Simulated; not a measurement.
Single-point calculation, with input and output: ZrS

The run: single-point calculation of ZrS (Fm-3m, 2 atoms in the cell). Method and program: DFT PBE, scalar-relativistic, plane waves, PAW, no spin polarisation.

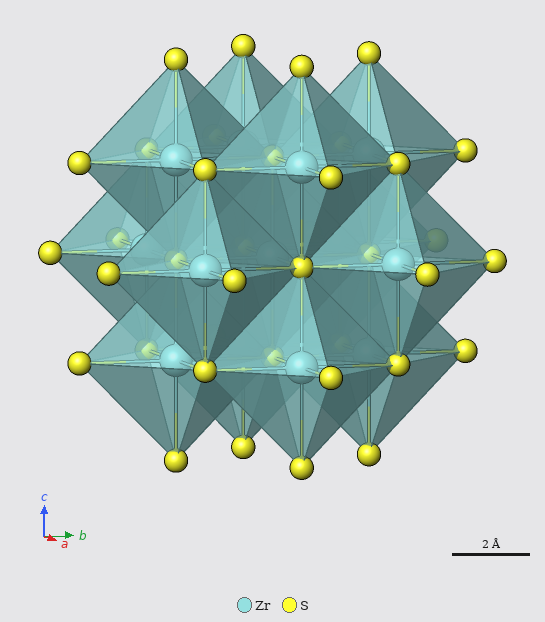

Fig. 1: The structure (polyhedral view of the cell 4 times as large as that of the calculation, set on its symmetry axes, seen slightly off an axis; polyhedra are completed across the faces of the cell). An atom can appear more than once, as a periodic image.

The input:
```yaml
crystal:
  lattice:
    - [0.0, 2.6337210873, 2.6337210873]
    - [2.6337210873, 0.0, 2.6337210873]
    - [2.6337210873, 2.6337210873, 0.0]
  atoms:
    - { symbol: Zr, position: [0.5, 0.5, 0.5] }
    - { symbol: S, position: [0.0, 0.0, 0.0] }
basis:
  ecutwfc: 420
  ecutrho_ratio: 4
kpoints:
  mp_grid: { grid: [12, 12, 12] }
hamiltonian:
  xc: pbe
scf:
  occupations: { method: gaussian, width: 0.05 }
output:
  forces: true
  stress: true
  eigenvalues: true
```

Machine: 2 threads of Arm Neoverse V2, 24 GiB of memory available, shared host.

Launched with:
```bash
dft run input.yaml --threads 2 --pin off --max-ram 2662MiB --backend cpu --events-out ev --progress --plain --runs-dir out
```

The program's output:
```
Engine: dft, aarch64-unknown-linux-gnu
Pseudopotentials: kind: paw
Pseudopotential: Zr, paw, valence charge 12, recommended cutoff 420 eV (normal), Zr.paw
Pseudopotential: S, paw, valence charge 6, recommended cutoff 420 eV (normal), S.paw
Functional definition: PBE
  parameter kappa = 0.804
  parameter beta = 0.06672455060314922
  exchange = pbe_x(kappa = kappa, mu = beta*pi^2/3)
  correlation = pbe_c(beta = beta)
Crystal: 2 atoms, lattice volume = 36.538 Å³
Basis set: ecut = 420 eV, 725 PW (Γ), exchange–correlation on 50×50×50 points (8 copies of the dense FFT grid, shifted against one another)
Bands: 13, of which v1, the nominal top of the filled ones, is band 9 counted from 1 (8 counted from 0)
Symmetry: 48 space group operations
Space group: Fm-3m (ITA 225), of the structure as read, at distance tolerance 3.3e-5 Å
k-points: 72 of 1728
Non-local potential: Zr, projectors of the file, l = 0: 3, l = 1: 2, l = 2: 2, l = 3: 2
Non-local potential: S, projectors of the file, l = 0: 2, l = 1: 2, l = 2: 2
PAW form: soft (Blöchl's): semilocal exchange-correlation on the pseudo side does not see the compensation charge
PAW one-centre angular grid: Zr, 590 points (default); XC on 64 Gauss nodes
PAW one-centre angular grid: S, 110 points (default); XC on 64 Gauss nodes
Initial density: superposition of atomic densities (neutral atoms: chi_scale 0, normalization atom), corrected by the library's trained network
Initial wavefunctions: pseudopotential atomic-orbital guess
Functional: x = pbe(κ = 0.804, μ = 0.2195149727645171), c = pbe(β = 0.06672455060314922)
SCF iter   1: F=—  HF=-5088.675224 eV  |F-HF|=—  |Δ(HF+E_count)|=         —  Δρ=1.44e-3  dr2=3.12e-4  ethr=1.77e-3  ⟨swp⟩=5.4  Hψ=11749  notcnv=0
automatic band count: the SCF goes on with 17 bands, as 13 were too few: the levels above may hold too much charge
preconditioner: auto → Kerker (q_TF=auto, 2.425 Å⁻¹)  [metal: Δε(μ)=0.018 eV  Ē_g=11.360 eV  σ=0.050 eV  W_gap=0.20  n_scr=14 (ndim 8)  ℏωp=19.4 eV  f_vac=0.000  D(μ)=2.00/eV (n_scr^D=14)]
SCF iter   2: F=—  HF=-5088.673326 eV  |F-HF|=—  |Δ(HF+E_count)|=   1.90e-3  Δρ=9.58e-4  dr2=2.70e-4  ethr=1.74e-6  ⟨swp⟩=2.0  Hψ=2327  notcnv=0  defer=42
SCF iter   3: F=—  HF=-5088.673410 eV  |F-HF|=—  |Δ(HF+E_count)|=   8.40e-5  Δρ=4.05e-4  dr2=5.37e-5  ethr=1.50e-6  ⟨swp⟩=2.5  Hψ=1542  notcnv=0  defer=42
SCF iter   4: F=—  HF=-5088.673397 eV  |F-HF|=—  |Δ(HF+E_count)|=   1.26e-5  Δρ=5.83e-5  dr2=1.18e-6  ethr=2.98e-7  ⟨swp⟩=2.4  Hψ=1468  notcnv=0  defer=42
iter 5 did not close the SCF: its close was put off for the readings that it lacked (scf_convergence_deferred on its scf_iter line)
SCF iter   5: F=-5088.673398 eV  HF=-5088.673398 eV  |F-HF|=1.03e-8  |Δ(HF+E_count)|=   3.81e-7  Δρ=1.43e-5  dr2=8.82e-8  ethr=6.56e-9  ⟨swp⟩=1.7  Hψ=1385  notcnv=0  defer=42
SCF iter   6: F=-5088.673398 eV  HF=-5088.673398 eV  |F-HF|=1.51e-9  |Δ(HF+E_count)|=   4.63e-9  Δρ=4.23e-6  dr2=7.10e-9  ethr=4.90e-10  ⟨swp⟩=5.5  Hψ=5481  notcnv=0
SCF 1 converged in 6 iterations: F = -5088.673398 eV  dr2 = 7.10e-9
  greatest PAW one-centre occupation: 0.996 electrons in one spin orbital (limit 2), on the Zr atom at site 0 (counted from 0), in its partial waves of l = 0
```

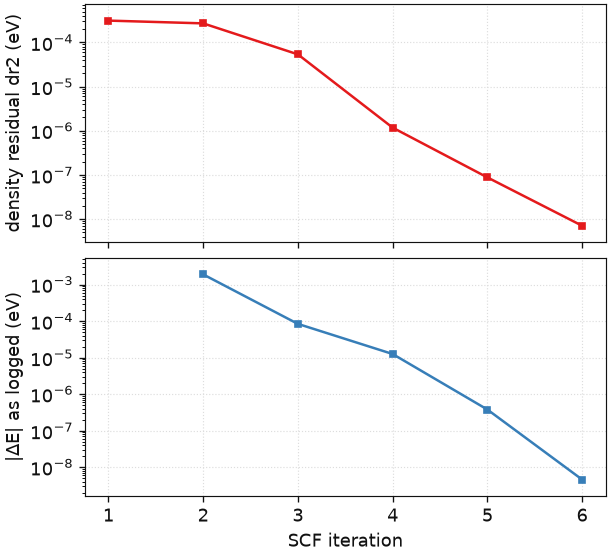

Fig. 2: Convergence of the self-consistent field: density residual dr2 and size of the energy change against the SCF iteration. The residual falls at every step.

```
SCF converged after 6 iterations
Free energy (F): -5088.673398 eV
Harris-Foulkes:  -5088.673398 eV  (|F-HF|=1.51e-9)
Internal energy: -5088.670898 eV  (E = F + TS)
E sigma→0 (E₀):  -5088.672148 eV
Entropy (-TS):   -0.002500 eV (-1.250 meV/atom)
Fermi energy:    14.435897 eV
--- Per-component energies (eV) ---
  E_band       = -75.308857
  E_kinetic    = 443.767088
  E_local      = -704.765324  (includes V_loc(G=0)·N_el)
  E_nonlocal   = 107.758385
  E_hartree    = 222.120900
  E_xc         = -260.645969
  E_vxc        = -281.058233  (∫ρ·V_xc dr)
  E_paw        = -3554.386816  (= ΣΔE_a)
  E_vpaw       = -85.253056  (= ΣTr[D̂ρ^β])
  E_aug_tail   = 0.000027  (compensation charges beyond the density's cutoff)
  E_ewald      = -1342.519189
  E_smearing   = -0.002500  (= −TS)
  E_closure    = -0.000000  (closes the sum)
  Σ components = -5088.673398   (vs F -5088.673398, Δ=0.00e0)
--- Forces (eV/Å), atoms counted from 1 ---
  atom   1  Zr     0.00000000    -0.00000000    -0.00000000
  atom   2  S     -0.00000000     0.00000000    -0.00000000
  max |Σ_I F_I| component: 1.79e-29 eV/Å
--- Stress (GPa, compression-positive) ---
       -2.946373       0.000000      -0.000000
        0.000000      -2.946373       0.000000
       -0.000000       0.000000      -2.946373
  P = ⅓ Tr σ = -2.9464 GPa (-29.464 kbar)
--- Band table (eV; the first three rows and the last of 72) ---
  k-point 0: bands = ["-35.5687", "-13.5355", "-13.5355", "-13.5355", "-1.3727", "10.8959", "10.8959", "10.8959", "13.1287", "13.1287", "13.1287", "13.7892", "13.7892", "16.2246", "21.6474", "26.4470", "26.4470"]
  k-point 1: bands = ["-35.5671", "-13.5585", "-13.5375", "-13.5375", "-1.2873", "10.3840", "10.5672", "10.5672", "13.2814", "13.2814", "13.3179", "14.2325", "14.2325", "16.6252", "21.9288", "25.9004", "26.1222"]
  k-point 2: bands = ["-35.5626", "-13.6205", "-13.5428", "-13.5428", "-1.0465", "9.3528", "9.9414", "9.9414", "13.6184", "13.6532", "13.6532", "15.2725", "15.2725", "17.5815", "22.4760", "25.0619", "25.1527"]
  k-point 71: bands = ["-35.5364", "-13.7159", "-13.7159", "-13.6535", "-0.2500", "8.3572", "8.5466", "8.5466", "14.4771", "14.4771", "16.1996", "16.7395", "16.7756", "21.9390", "22.4793", "22.4793", "22.7396"]
```

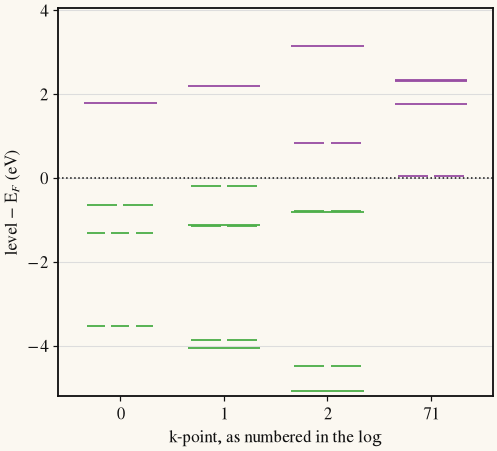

Fig. 3: Kohn–Sham levels near the Fermi level (dotted) at the few k-points that the log prints; levels within 0.02 eV of each other stand side by side. The system is metallic on the full mesh.

Key numbers:

```csv
quantity,value
outcome,converged
space group (tolerance 0.01 Å),Fm-3m (225)
electrons treated,18
free energy,−5088.6734 eV
Fermi energy,14.436 eV
gap on the k-point mesh,none (metallic)
pressure,−2.95 GPa
largest force (length of the vector),under 0.001 eV/Å
wall time,1.5 s (CPU time 2.7 s)
peak memory,0.33 GiB
```
